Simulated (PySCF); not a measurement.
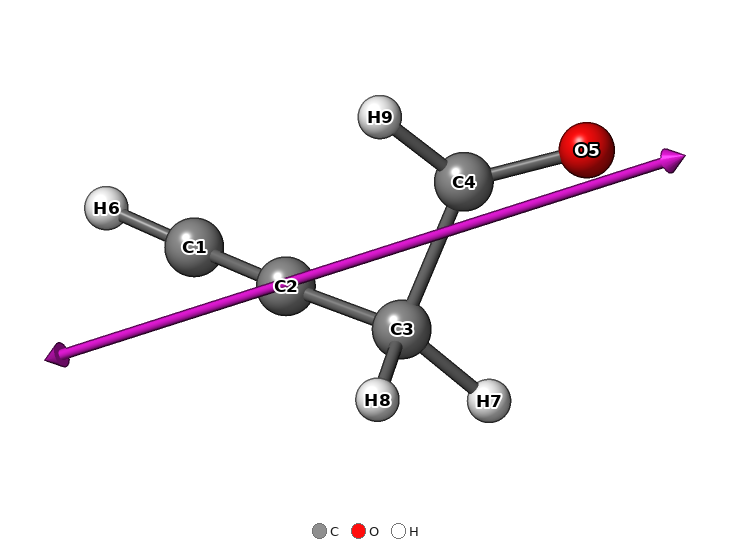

The double arrow shows the direction of the transition dipole to excited singlet state 3 (its length means nothing). Geometry: a frame of a GFN2-xTB molecular-dynamics simulation, not a minimum. Level of theory: TDDFT PBE0/def2-SVPD, vertical, gas phase, core orbitals frozen in the response (PySCF 2.14.0).

How is the transition polarised?

Answer. Close to the long direction C1···O5.

Give its energy, strength and character.

Answer. 5.85 eV (212 nm), oscillator strength 0.039, mainly HOMO−2 → LUMO (weight 0.80); transition dipole 1.32 D.

Run time: the TDDFT PBE0/def2-SVPD run behind this (9 atoms in its input) needed 9.9 s of wall time on one thread (processor not recorded).
